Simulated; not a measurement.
## Electronic structure of CAuIO (Au(CO)I) in real space

```xyz
4

Au   -0.0055    0.0019   -0.6081
C     0.0108   -0.0035    1.3185
O     0.0208   -0.0069    2.4496
I    -0.0261    0.0085   -3.1600
```

Geometry: PBE0-D4/def2-SVP; core potentials replace the inner electrons of Au and I; not at a stationary point (largest force 0.6 eV/Å).

Theory: RKS PBE0-D4/def2-TZVP.

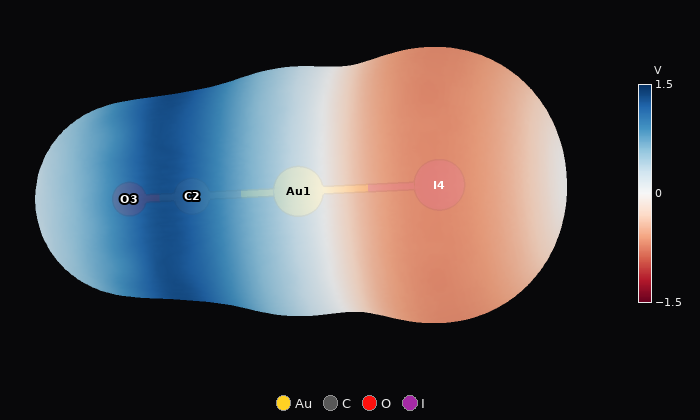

Figure 1. The molecular electrostatic potential painted on the density surface at 0.001 e/bohr³, seen at a tilt; the colour scale runs from red (negative) to blue (positive).

**Describe the electrostatic potential map.**

The most negative region (about −0.7 V) lies over I4, the most positive (about +1.3 V) over C2.

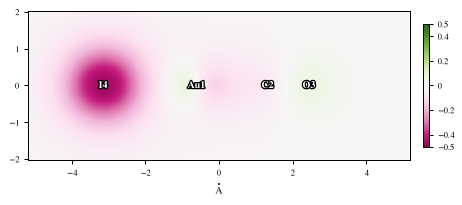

Figure 2. The HOMO on a plane 0.8 Å above a plane that holds the molecular axis (values in Å⁻³ᐟ²; the overall sign is arbitrary).

**Where does this orbital lie, and at what energy?**

Its weight (Hirshfeld) is mainly on I4 (about 90 %) and Au1 (about 10 %); largely a lone pair of I4. It is one of a degenerate set, so its orientation is arbitrary. Its energy is −7.18 eV.

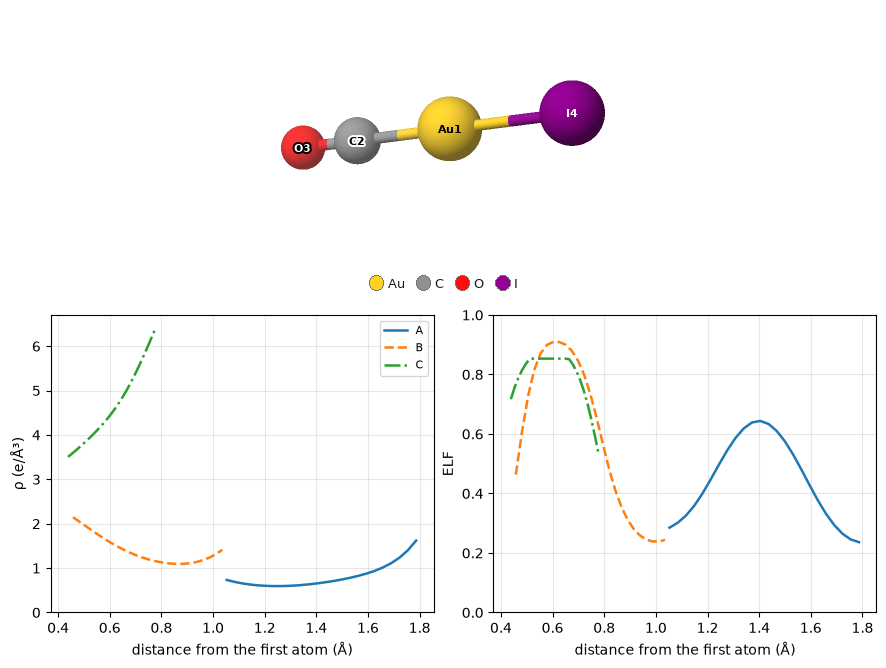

Figure 3. Electron density and ELF along straight lines between neighbouring atoms. The curves leave out the atomic cores. The structure is drawn too.

**Which curve belongs to which contact (Au–I, C–Au and C–O)? The first atom named is at distance zero.**

Curve A: Au–I (2.55 Å): ρ is about 0.6 e/Å³ halfway; the ELF peaks at about 0.65 in the valence shell of I, 1.1 Å from its nucleus, and is about 0.55 at the midpoint. Curve B: C–Au (1.93 Å): the density is about 1.2 e/Å³ at the midpoint; the ELF peaks at about 0.90 in the valence shell of C, 0.6 Å from its nucleus, and is about 0.25 at the midpoint. Curve C: C–O (1.13 Å): ρ at the midpoint is about 4.2 e/Å³; the ELF peaks at about 0.85 between the atoms: a multiple bond.

Run time: the PBE0-D4/def2-TZVP single point behind this (4 atoms in its input) needed 4.1 s of wall time on 2 threads of Intel Xeon Platinum 8375C. Command: `dft run in.yaml --threads 2 --pin off --events-out ev --progress --plain --max-ram 4352MiB`. The host was shared, so the time is rough. The program was a development build.
